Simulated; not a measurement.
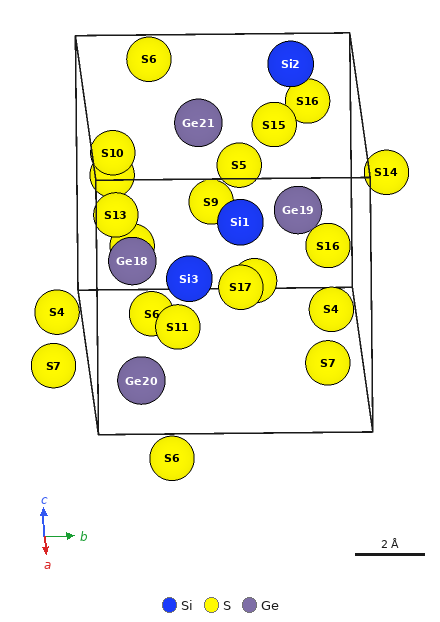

The structure (spheres-only view of the cell of the calculation, seen at an oblique angle; bonded neighbours outside the cell are drawn too; atoms are numbered from 1 in the order of the input).

**Ge4Si3S14: single-point calculation**

The run: single-point calculation of Ge4Si3S14 (disordered cell, 21 atoms in the cell). Method and program: DFT PBE+D3(BJ), scalar-relativistic, plane waves, PAW, no spin polarisation.

It belongs to a series of runs on one base structure; here: last frame at 1300 K on a finer mesh. Figures and captions count atoms from 1; the log counts them from 0 in places.

Input
```yaml
crystal:
  lattice:
    - [8.018879, 0.211149, -0.317974]
    - [0.211149, 8.031819, -0.033578]
    - [-0.317974, -0.033578, 8.395355]
  atoms:
    - { symbol: Si, position: [0.7369529113, 0.5434253089, 0.6795286976] }
    - { symbol: Si, position: [0.035595144, 0.7810899835, 0.900684015] }
    - { symbol: Si, position: [0.202515109, 0.3922262889, 0.155710329] }
    - { symbol: S, position: [0.5405033356, 0.8854211408, 0.2218135688] }
    - { symbol: S, position: [0.7678898848, 0.5392098756, 0.9214525678] }
    - { symbol: S, position: [0.080180552, 0.2616424526, 0.9499502056] }
    - { symbol: S, position: [0.7582629801, 0.8554191833, 0.135677613] }
    - { symbol: S, position: [0.2519391416, 0.626406886, 0.1733710779] }
    - { symbol: S, position: [0.4730160218, 0.456067477, 0.610380878] }
    - { symbol: S, position: [0.5381447199, 0.0947096438, 0.8446440079] }
    - { symbol: S, position: [0.6723232654, 0.3159727888, 0.2339868889] }
    - { symbol: S, position: [0.2574590402, 0.1812467768, 0.3180983979] }
    - { symbol: S, position: [0.7697668386, 0.0875415767, 0.7319149962] }
    - { symbol: S, position: [0.3562165256, 0.1040829162, 0.6532117741] }
    - { symbol: S, position: [0.2788654885, 0.7021554636, 0.8016402473] }
    - { symbol: S, position: [0.8940625268, 0.8511182144, 0.6739024609] }
    - { symbol: S, position: [0.9265988032, 0.5295705896, 0.5317922867] }
    - { symbol: Ge, position: [0.5268697703, 0.1625630621, 0.4119694035] }
    - { symbol: Ge, position: [0.3763018122, 0.7789177982, 0.520141094] }
    - { symbol: Ge, position: [0.891253356, 0.1661091191, 0.1494075005] }
    - { symbol: Ge, position: [0.4721935584, 0.4123158201, 0.921248613] }
basis:
  ecutwfc: 420
kpoints:
  mp_grid: { grid: [3, 3, 3] }
hamiltonian:
  xc: pbe
  dispersion: d3bj
scf:
  occupations: { method: fermi_dirac, width: 0.112 }
output:
  forces: true
  stress: true
  eigenvalues: true
  populations: true
  write_density: true
  write_potential: true
  elf: true
  volumetric_format: npy
```

Run on 2 threads of Intel Xeon @ 2.50GHz (Skylake/Cascade Lake), 128 GiB of memory available, shared host.

Launch command:
```bash
dft run input.yaml --threads 2 --pin off --max-ram 5120MiB --backend cpu --events-out ev --progress --plain --runs-dir out
```

Log
```
band count auto-derived: 98 (N_el = 152.0; filled up to band 76; 97 by the electrons, moments and atoms)
Engine: dft, x86_64-unknown-linux-gnu
Pseudopotentials: kind: paw
Pseudopotential: Si, paw, valence charge 4, recommended cutoff 420 eV (normal), Si.paw
Pseudopotential: S, paw, valence charge 6, recommended cutoff 420 eV (normal), S.paw
Pseudopotential: Ge, paw, valence charge 14, recommended cutoff 420 eV (normal), Ge.paw
Functional definition: PBE
  parameter kappa = 0.804
  parameter beta = 0.06672455060314922
  exchange = pbe_x(kappa = kappa, mu = beta*pi^2/3)
  correlation = pbe_c(beta = beta)
Crystal: 21 atoms, lattice volume = 539.522 Å³
Basis set: ecut = 420 eV, 10567 PW (Γ), exchange–correlation on 108×108×120 points (8 copies of the dense FFT grid, shifted against one another)
Bands: 98, of which v1, the nominal top of the filled ones, is band 76 counted from 1 (75 counted from 0)
Symmetry: 1 space group operations
Space group: P1 (ITA 1), of the structure as read, at distance tolerance 8.1e-5 Å
k-points: 14 of 27 (time reversal used)
Non-local potential: Si, projectors of the file, l = 0: 2, l = 1: 2, l = 2: 2
Non-local potential: S, projectors of the file, l = 0: 2, l = 1: 2, l = 2: 2
Non-local potential: Ge, projectors of the file, l = 0: 2, l = 1: 2, l = 2: 3, l = 3: 1
PAW form: soft (Blöchl's): semilocal exchange-correlation on the pseudo side does not see the compensation charge
PAW one-centre angular grid: Si, 110 points (default); XC on 64 Gauss nodes
PAW one-centre angular grid: S, 110 points (default); XC on 64 Gauss nodes
PAW one-centre angular grid: Ge, 590 points (default); XC on 64 Gauss nodes
Initial density: superposition of atomic densities (neutral atoms: chi_scale 0, normalization atom), corrected by the library's trained network
Initial wavefunctions: pseudopotential atomic-orbital guess
Functional: x = pbe(κ = 0.804, μ = 0.2195149727645171), c = pbe(β = 0.06672455060314922)
SCF iter   1: F=—  HF=-31719.338985 eV  |F-HF|=—  |Δ(HF+E_count)|=         —  Δρ=4.78e-3  dr2=2.01e-1  ethr=1.77e-3  ⟨swp⟩=6.1  Hψ=5827  notcnv=0  defer=13
preconditioner: auto → LDOS  [insulator: Δε(μ)=0.248 eV  Ē_g=8.693 eV  σ=0.112 eV  W_gap=0.50  n_scr=90 (ndim 8)  ℏωp=16.9 eV  f_vac=0.080  D(μ)=5.07/eV (n_scr^D=20)  ε∞_Penn≈4.8  β→1.0]
SCF iter   2: F=—  HF=-31719.319274 eV  |F-HF|=—  |Δ(HF+E_count)|=   1.97e-2  Δρ=2.82e-3  dr2=1.06e-1  ethr=1.32e-4  ⟨swp⟩=2.0  Hψ=2628  notcnv=0  defer=31
SCF iter   3: F=—  HF=-31719.299987 eV  |F-HF|=—  |Δ(HF+E_count)|=   1.93e-2  Δρ=1.05e-3  dr2=2.06e-2  ethr=7.01e-5  ⟨swp⟩=2.0  Hψ=1904  notcnv=0  defer=31
SCF iter   4: F=—  HF=-31719.296377 eV  |F-HF|=—  |Δ(HF+E_count)|=   3.61e-3  Δρ=3.10e-4  dr2=1.19e-3  ethr=1.36e-5  ⟨swp⟩=2.0  Hψ=1745  notcnv=0  defer=31
SCF iter   5: F=—  HF=-31719.296219 eV  |F-HF|=—  |Δ(HF+E_count)|=   1.58e-4  Δρ=1.14e-4  dr2=2.27e-4  ethr=7.81e-7  ⟨swp⟩=2.0  Hψ=1879  notcnv=0  defer=31
SCF iter   6: F=—  HF=-31719.296185 eV  |F-HF|=—  |Δ(HF+E_count)|=   3.33e-5  Δρ=3.70e-5  dr2=1.50e-5  ethr=1.49e-7  ⟨swp⟩=2.0  Hψ=1873  notcnv=0  defer=31
SCF iter   7: F=—  HF=-31719.296624 eV  |F-HF|=—  |Δ(HF+E_count)|=   4.39e-4  Δρ=1.57e-5  dr2=3.12e-6  ethr=9.86e-9  ⟨swp⟩=2.0  Hψ=2013  notcnv=0  defer=16
SCF iter   8: F=—  HF=-31719.296624 eV  |F-HF|=—  |Δ(HF+E_count)|=   6.12e-8  Δρ=6.63e-6  dr2=4.66e-7  ethr=2.05e-9  ⟨swp⟩=2.0  Hψ=1749  notcnv=0  defer=16
SCF iter   9: F=—  HF=-31719.296624 eV  |F-HF|=—  |Δ(HF+E_count)|=   1.49e-8  Δρ=3.23e-6  dr2=1.31e-7  ethr=6.58e-11  ⟨swp⟩=15.0  Hψ=9179  notcnv=0
SCF iter  10: F=-31719.296624 eV  HF=-31719.296624 eV  |F-HF|=3.12e-8  |Δ(HF+E_count)|=   1.58e-8  Δρ=1.65e-6  dr2=3.75e-8  ethr=6.58e-11  ⟨swp⟩=8.1  Hψ=7983  notcnv=0
WARN: dispersion: an atom stands within reach of a switch of its C6 between two reference coordination numbers of its element: through that C6 alone, e_disp changes by 0.025 eV or more while the distances to its neighbours run over a stretch of 0.05 Å that contains this geometry (sites counted from 0 in the run's list of atoms or, in a supercell that it derives, in that cell's: here a list of 21) — site 18 (Ge): coordination number 2.272 (about 1.98 to 2.56 with every neighbour 0.05 Å farther or nearer), switch near 2.432 between the references 1.945 (weight 0.77) and 2.919 (weight 0.22), e_disp changing by some 0.03 eV; site 20 (Ge): coordination number 3.446 (about 3.04 to 3.85 with every neighbour 0.05 Å farther or nearer), switch near 3.408 between the references 3.897 (weight 0.57) and 2.919 (weight 0.43), e_disp changing by some 0.04 eV; some 0.08 eV in sum. This is how the published method behaves, and the energy and the forces stay consistent. Where you compare this geometry's total energy with another's, compare their components.e_disp too, and, where the geometries are yours to choose, keep both on one side of the switch, which a site's coordination number tells: a relaxation that ends in reach of it can search the other side under relax.adjacent_minimum: search, except where no move that the cell, the constraints and the symmetry allow carries the atom there
SCF 1 converged in 10 iterations: F = -31719.296624 eV  dr2 = 3.75e-8
  greatest PAW one-centre occupation: 0.999 electrons in one spin orbital (limit 2), on the Ge atom at site 17 (counted from 0), in its partial waves of l = 2
```

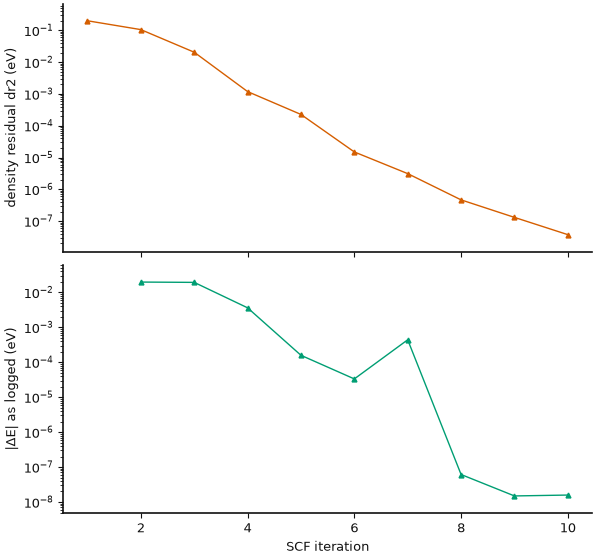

Convergence of the self-consistent field: density residual dr2 and size of the energy change against the SCF iteration. The residual falls at every step.

```
SCF converged after 10 iterations
Free energy (F): -31719.296624 eV
Harris-Foulkes:  -31719.296624 eV  (|F-HF|=3.12e-8)
Internal energy: -31719.046639 eV  (E = F + TS)
E sigma→0 (E₀):  -31719.171632 eV
Entropy (-TS):   -0.249985 eV (-11.904 meV/atom)
Fermi energy:    4.178230 eV
--- Per-component energies (eV) ---
  E_band       = -1043.792925
  E_kinetic    = 2032.158591
  E_local      = -15074.224668  (includes V_loc(G=0)·N_el)
  E_nonlocal   = 2136.463569
  E_hartree    = 6376.584575
  E_xc         = -1812.690260
  E_vxc        = -1601.412134  (∫ρ·V_xc dr)
  E_paw        = -18000.036085  (= ΣΔE_a)
  E_vpaw       = -1289.951294  (= ΣTr[D̂ρ^β])
  E_aug_tail   = 0.001273  (compensation charges beyond the density's cutoff)
  E_ewald      = -7371.999786
  E_disp       = -5.303847  (pairwise vdW)
  E_smearing   = -0.249985  (= −TS)
  E_closure    = -0.000000  (closes the sum)
  Σ components = -31719.296624   (vs F -31719.296624, Δ=0.00e0)
--- Forces (eV/Å), atoms counted from 1 ---
  atom   1  Si    -0.15642788    -0.83406762    -1.59124725
  atom   2  Si     0.88304745    -0.04618516     0.15557804
  atom   3  Si    -0.56064995    -3.16823930    -0.51316521
  atom   4  S     -0.47257458     0.52431844     0.74322809
  atom   5  S     -0.62369697    -0.01020728     0.64898736
  atom   6  S      0.48224944     0.94640124     0.99688964
  atom   7  S      1.14734327     0.61868318     0.00386303
  atom   8  S      0.13169562     1.27469813     0.77693267
  atom   9  S      1.80819326     0.59080908    -0.33981222
  atom  10  S      0.46516636    -0.76488190    -0.65464544
  atom  11  S     -0.01117333     0.60957529    -0.39589321
  atom  12  S     -1.63031925     1.02829878    -0.95163447
  atom  13  S      0.18625940     0.54459130     0.41083023
  atom  14  S     -0.09736018    -0.49688842     0.38903074
  atom  15  S     -0.71326778     0.64011571    -0.02227091
  atom  16  S     -1.01653701     0.51537187    -0.75319710
  atom  17  S     -0.53739103    -0.32643996     0.22589020
  atom  18  Ge     0.94217103    -0.28609215     0.37666395
  atom  19  Ge    -0.68270706    -0.51676981     0.75080457
  atom  20  Ge     0.12447836    -1.38812902     0.00999573
  atom  21  Ge     0.33145098     0.54501637    -0.26682080
  max |Σ_I F_I| component: 4.99e-5 eV/Å
--- Stress (GPa, compression-positive) ---
       -1.448077      -0.523280       0.396439
       -0.523280      -0.564726      -0.442029
        0.396439      -0.442029      -0.594759
  P = ⅓ Tr σ = -0.8692 GPa (-8.692 kbar)
--- Band table (eV; the first three rows and the last of 14) ---
  k-point 0: bands = ["-21.2419", "-21.2317", "-21.1989", "-21.1517", "-21.1489", "-20.9055", "-20.9009", "-20.8801", "-20.8727", "-20.8682", "-20.7467", "-20.7373", "-20.7026", "-20.6992", "-20.6749", "-20.6641", "-20.6473", "-20.6402", "-20.6211", "-20.6027", "-12.0120", "-11.2529", "-10.4814", "-10.0483", "-9.6920", "-9.1765", "-8.9701", "-8.7312", "-8.5122", "-8.4150", "-8.0845", "-7.7531", "-6.6636", "-6.3842", "-4.3906", "-4.3402", "-3.8288", "-3.4794", "-2.7428", "-2.5241", "-2.4864", "-1.8818", "-1.3006", "-1.1490", "-0.7787", "-0.6112", "-0.4498", "-0.2758", "-0.2669", "0.0442", "0.2632", "0.4347", "0.6313", "0.6980", "0.7840", "0.8442", "0.9907", "1.2220", "1.3021", "1.4314", "1.6088", "1.6601", "1.8526", "2.0459", "2.2214", "2.3194", "2.4498", "2.5448", "2.6307", "2.8251", "3.1676", "3.3047", "3.4173", "3.5683", "3.6078", "3.8384", "4.4273", "4.7269", "4.9607", "5.2117", "5.4663", "5.9668", "6.1479", "6.3553", "6.3914", "6.6685", "6.7820", "6.9146", "7.1010", "7.2557", "7.5318", "7.5986", "7.8540", "8.0373", "8.1885", "8.3924", "8.7274", "8.8343"]
  k-point 1: bands = ["-21.2419", "-21.2317", "-21.1989", "-21.1517", "-21.1489", "-20.9055", "-20.9009", "-20.8801", "-20.8727", "-20.8682", "-20.7467", "-20.7373", "-20.7026", "-20.6992", "-20.6749", "-20.6641", "-20.6473", "-20.6402", "-20.6211", "-20.6027", "-12.0042", "-11.2641", "-10.4827", "-9.9874", "-9.7934", "-9.2096", "-8.8467", "-8.7251", "-8.5204", "-8.4559", "-8.0877", "-7.7665", "-6.6050", "-6.4159", "-4.3706", "-4.2894", "-4.0184", "-3.3709", "-2.7602", "-2.5368", "-2.3819", "-1.7852", "-1.3255", "-1.1120", "-0.8232", "-0.6369", "-0.5540", "-0.4877", "-0.2054", "0.1033", "0.3033", "0.4696", "0.5848", "0.6793", "0.7021", "0.8255", "0.9381", "1.0764", "1.2198", "1.4583", "1.5764", "1.7954", "1.9894", "2.0516", "2.2635", "2.3598", "2.4418", "2.5349", "2.6629", "2.8795", "3.1281", "3.2810", "3.3985", "3.6014", "3.7294", "3.9659", "4.3612", "4.7945", "5.0493", "5.2750", "5.5277", "5.8642", "6.1563", "6.1850", "6.3269", "6.4972", "6.7017", "6.9032", "7.0662", "7.2533", "7.5389", "7.6293", "7.9853", "8.1258", "8.3325", "8.5991", "8.7054", "8.8943"]
  k-point 2: bands = ["-21.2419", "-21.2317", "-21.1989", "-21.1517", "-21.1489", "-20.9055", "-20.9009", "-20.8801", "-20.8727", "-20.8682", "-20.7467", "-20.7373", "-20.7026", "-20.6992", "-20.6749", "-20.6641", "-20.6473", "-20.6402", "-20.6211", "-20.6027", "-12.0033", "-11.2506", "-10.5283", "-9.9846", "-9.7165", "-9.2179", "-8.9306", "-8.7422", "-8.5136", "-8.4304", "-8.0929", "-7.7256", "-6.6841", "-6.3823", "-4.3065", "-4.2576", "-3.8116", "-3.4671", "-2.8412", "-2.6450", "-2.3663", "-1.7865", "-1.4098", "-1.0938", "-0.7752", "-0.6489", "-0.4759", "-0.2962", "-0.2070", "-0.0470", "0.1911", "0.2981", "0.4474", "0.6241", "0.7368", "0.8227", "0.9968", "1.1344", "1.3125", "1.5252", "1.7175", "1.8021", "1.8712", "1.9496", "2.1981", "2.3316", "2.4409", "2.6324", "2.7489", "3.0054", "3.1510", "3.3033", "3.3993", "3.5565", "3.7147", "3.8728", "4.3772", "4.8701", "4.9505", "5.2919", "5.5225", "5.8747", "6.0611", "6.2070", "6.4770", "6.6599", "6.7993", "6.9142", "7.1285", "7.2162", "7.4566", "7.6340", "7.7038", "8.0209", "8.1782", "8.4947", "8.8122", "9.0332"]
  k-point 13: bands = ["-21.2419", "-21.2317", "-21.1989", "-21.1517", "-21.1489", "-20.9055", "-20.9009", "-20.8801", "-20.8727", "-20.8682", "-20.7467", "-20.7373", "-20.7026", "-20.6992", "-20.6749", "-20.6641", "-20.6472", "-20.6402", "-20.6211", "-20.6027", "-11.9904", "-11.2582", "-10.5327", "-9.9400", "-9.7443", "-9.2920", "-8.9738", "-8.8066", "-8.5041", "-8.2868", "-8.0401", "-7.7881", "-6.6134", "-6.4015", "-4.2858", "-4.1864", "-3.8360", "-3.4336", "-2.8239", "-2.6712", "-2.4283", "-1.7774", "-1.3568", "-1.1596", "-0.9764", "-0.6103", "-0.4631", "-0.3446", "-0.1812", "0.0469", "0.0829", "0.2829", "0.3764", "0.6494", "0.7133", "0.8964", "0.9270", "1.1429", "1.2187", "1.5133", "1.5971", "1.7084", "1.8614", "2.0703", "2.2130", "2.3953", "2.5161", "2.6374", "2.7538", "3.1118", "3.2030", "3.2391", "3.4582", "3.5629", "3.8111", "4.0453", "4.3329", "4.7113", "4.9077", "5.2931", "5.7020", "5.9984", "6.0454", "6.1853", "6.4073", "6.7040", "6.8210", "6.9939", "7.1053", "7.1943", "7.3960", "7.6020", "7.9010", "8.1339", "8.3007", "8.5025", "8.7402", "8.9420"]
--- Löwdin populations: 21 sites ---
  site symbol       q [e]
     0     Si      3.3479
     1     Si      3.6789
     2     Si      3.3588
     3      S      6.0027
     4      S      6.1905
     5      S      6.2223
     6      S      5.9701
     7      S      6.2042
     8      S      6.1547
     9      S      5.7953
    10      S      6.2180
    11      S      6.2227
    12      S      5.9747
    13      S      6.0726
    14      S      6.2388
    15      S      6.0287
    16      S      6.3383
    17     Ge     13.6761
    18     Ge     13.6263
    19     Ge     13.6623
    20     Ge     13.6766
  spilling = 0.008811 (of n_electrons = 152.000000)
```

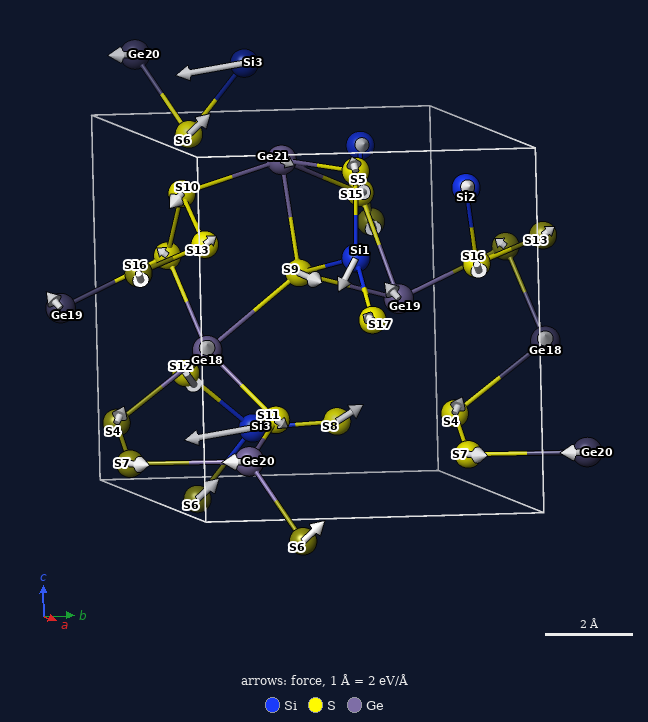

Forces on the atoms as white arrows (ball-and-stick view of the cell of the calculation, seen slightly off an axis; neighbours outside the cell are drawn fainter; atoms are numbered from 1 in the order of the input). The largest act on Si3 (3.26 eV/Å); S12 (2.15 eV/Å); S9 (1.93 eV/Å); Si1 (1.80 eV/Å), among others. The geometry is not a stationary point of this energy.

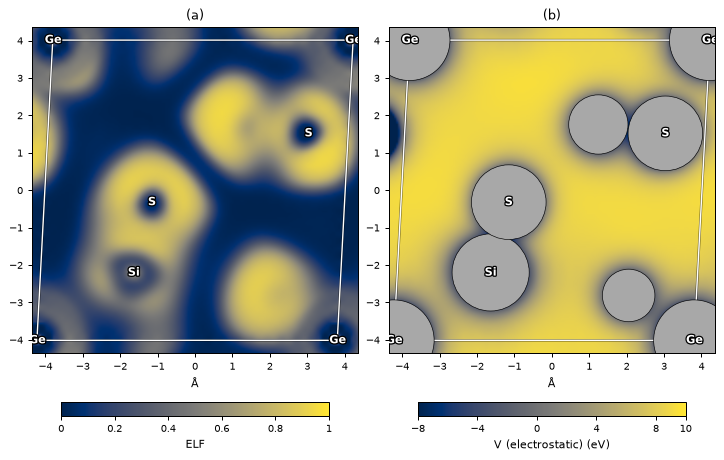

(a) ELF; (b) electrostatic potential energy of an electron on the (001) plane of the calculation cell. Grey discs, where drawn, cover atomic cores. The section cuts through Si, S and Ge sites. Si–S (1.95 Å): the ELF peaks at about 0.85 between the atoms (localised, shared-pair bonding). Outside the cores the potential energy rises away from the atoms and is highest about 1.9 Å from the nearest atoms; outside the discs it spans about 17 eV, and its zero is arbitrary. Core electrons are frozen (PAW), so the fields are smoothed inside the atomic spheres.

Results in brief

| quantity | value |
| --- | --- |
| outcome | converged |
| electrons treated | 152 |
| free energy | −31719.2966 eV |
| Fermi energy | 4.178 eV |
| gap on the k-point mesh | 0.20 eV |
| pressure | −0.87 GPa |
| largest force (length of the vector) | 3.258 eV/Å |
| wall time | 84 s (CPU time 2.7 min) |
| peak memory | 1.4 GiB |
